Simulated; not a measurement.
**C₈H₂₄Ge₃ (SMILES [CH3][Ge]([CH3])([CH3])[Ge]([CH3])([CH3])[Ge]([CH3])([CH3])[CH3]): density, localisation and related maps**

| atom | x (Å) | y (Å) | z (Å) |
| --- | --- | --- | --- |
| C | 1.9039 | -0.8244 | 1.9860 |
| Ge | 2.0159 | -0.1354 | 0.1471 |
| C | 2.4287 | -1.6394 | -1.0500 |
| C | 3.5037 | 1.1493 | 0.0630 |
| Ge | -0.0814 | 0.9081 | -0.4997 |
| C | -0.2253 | 2.6919 | 0.3351 |
| C | -0.1210 | 1.1655 | -2.4572 |
| Ge | -1.9614 | -0.4706 | 0.1861 |
| C | -1.6191 | -2.3613 | -0.2346 |
| C | -3.6130 | 0.0733 | -0.7342 |
| C | -2.2525 | -0.3139 | 2.1243 |
| H | 2.8676 | -1.2654 | 2.2886 |
| H | 1.1301 | -1.6040 | 2.0664 |
| H | 1.6556 | -0.0206 | 2.6968 |
| H | 1.6283 | -2.3952 | -1.0254 |
| H | 2.5428 | -1.2942 | -2.0895 |
| H | 3.3702 | -2.1236 | -0.7433 |
| H | 3.6242 | 1.5490 | -0.9560 |
| H | 3.3320 | 1.9957 | 0.7462 |
| H | 4.4467 | 0.6580 | 0.3535 |
| H | -0.1995 | 2.6178 | 1.4332 |
| H | 0.6095 | 3.3343 | 0.0125 |
| H | -1.1689 | 3.1805 | 0.0442 |
| H | -0.0524 | 0.2014 | -2.9842 |
| H | 0.7213 | 1.7970 | -2.7817 |
| H | -1.0585 | 1.6587 | -2.7597 |
| H | -0.7416 | -2.7335 | 0.3172 |
| H | -2.4879 | -2.9789 | 0.0460 |
| H | -1.4316 | -2.5009 | -1.3109 |
| H | -3.8630 | 1.1224 | -0.5114 |
| H | -4.4556 | -0.5579 | -0.4074 |
| H | -3.5082 | -0.0308 | -1.8254 |
| H | -1.3569 | -0.6244 | 2.6846 |
| H | -3.0941 | -0.9536 | 2.4365 |
| H | -2.4887 | 0.7249 | 2.4033 |

Geometry: r2SCAN-D4/def2-SVP.

Computed with RKS PBE0-D4/def2-SVP.

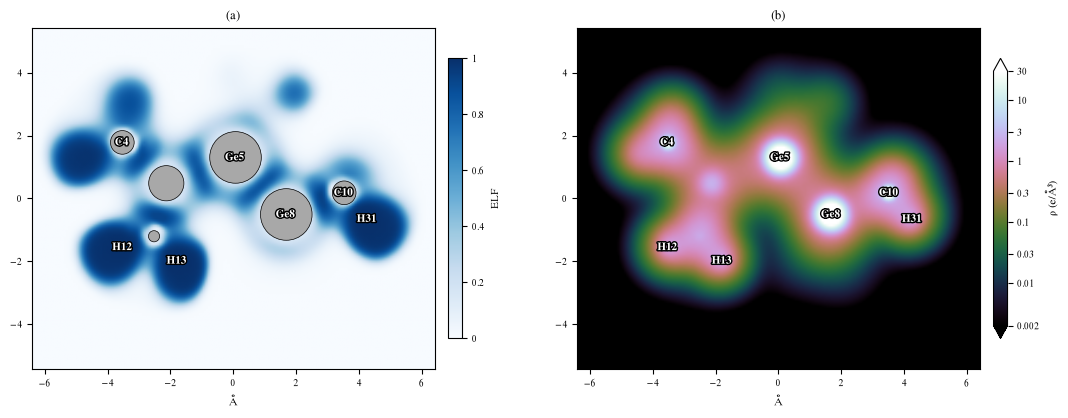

Figure 1. (a) ELF; (b) electron density on the plane of atoms Ge8, C10 and H31. Grey discs cover the atomic cores in the ELF map.

> What do the fields say about this system?

- The plane passes through C, Ge and H nuclei.
- C–Ge (1.97 Å): ρ is about 0.86 e/Å³ halfway; the ELF peaks at about 0.95 in the valence shell of C, 0.7 Å from its nucleus, and is about 0.70 at the midpoint.
- Ge–Ge (2.43 Å): the density is about 0.58 e/Å³ at the midpoint; the ELF peaks at about 0.85 between the atoms: a shared electron pair.
- C–H (1.10 Å): the density is about 1.8 e/Å³ at the midpoint; the ELF climbs to about 1 towards the hydrogen, as it does in any bond to H: an ordinary covalent bond to hydrogen.

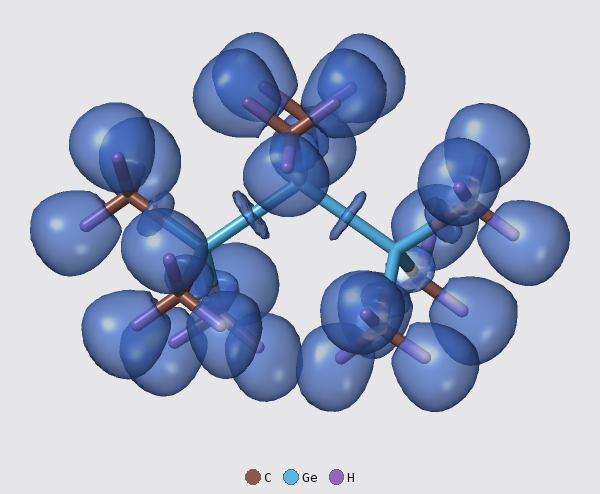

Figure 2. Isosurface of the electron localisation function at 0.8 (blue), seen across its widest extent. Only the valence region is drawn (cores and ρ < 0.01 e/Å³ removed).

> What do the ELF domains correspond to?

The surface consists of two regions between bonded Ge–Ge atoms (shared pairs), 24 regions around hydrogen nuclei and eight lobes of the valence shell of C pointing towards Ge (polar bonds).

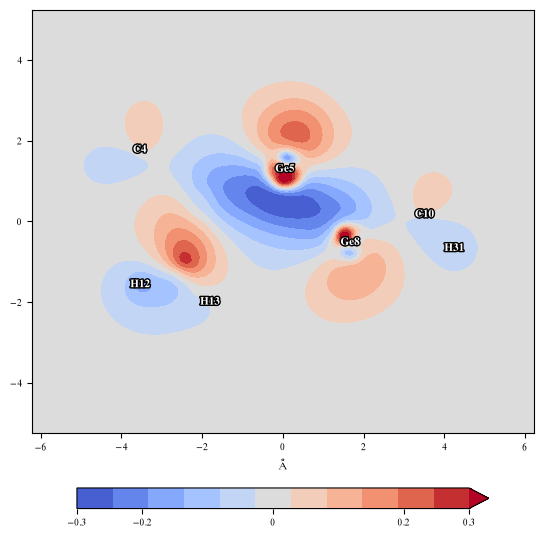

Figure 3. The HOMO−1 on the plane of atoms Ge8, C10 and H31 (values in Å⁻³ᐟ²; the overall sign is arbitrary).

> What is the character of this orbital?

Its weight (Hirshfeld) is mainly on Ge5 (about 25 %), Ge2 (about 10 %), Ge8 (about 10 %), C6 (about 10 %) and C7 (about 10 %). Its energy is −7.18 eV.

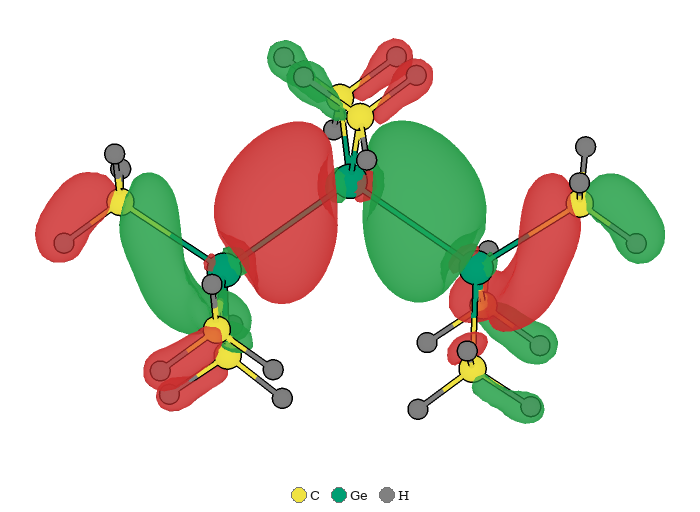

Figure 4. The HOMO at ±0.1 Å⁻³ᐟ² (green and red are the two phases), seen across its widest extent.

> Describe this orbital and give its energy.

Its weight (Hirshfeld) is mainly on Ge5 (about 30 %), Ge2 (about 20 %) and Ge8 (about 20 %). Its energy is −6.42 eV.

Run time: the PBE0-D4/def2-SVP single point behind this (35 atoms in its input) took 26 s of wall time on 4 threads of Arm Neoverse V1. Launch command: `dft run in.yaml --threads 4 --pin off --events-out ev --progress --plain --max-ram 6963MiB`. The host was shared, so the time is rough. The program was a development build.
